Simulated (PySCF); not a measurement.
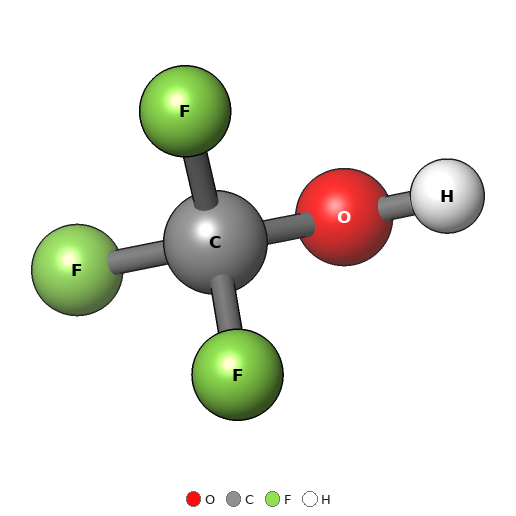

Computed geometry: GFN2-xTB optimisation. No frequency run is at hand to confirm it as a minimum. Method: B3LYP/def2-SVPD, gas phase (PySCF 2.14.0). Excitations: vertical, linear response.

What does the calculation give?

The species is CHF3O (`OC(F)(F)F`).
- dipole moment: 2.17 D
- HOMO energy (Kohn–Sham orbital): −10.58 eV
- LUMO energy (Kohn–Sham orbital): −0.36 eV
- HOMO–LUMO gap: 10.22 eV
- mean static polarisability: 22.6 bohr³
- lowest vertical singlet excitation: 8.89 eV
- its oscillator strength: 0.015
- brightest of the 8 lowest singlets: 11.26 eV
- its oscillator strength: 0.03

Timing: the TDDFT B3LYP/def2-SVPD run behind this (6 atoms in its input) took 7.6 s of wall time on one thread (processor not recorded).
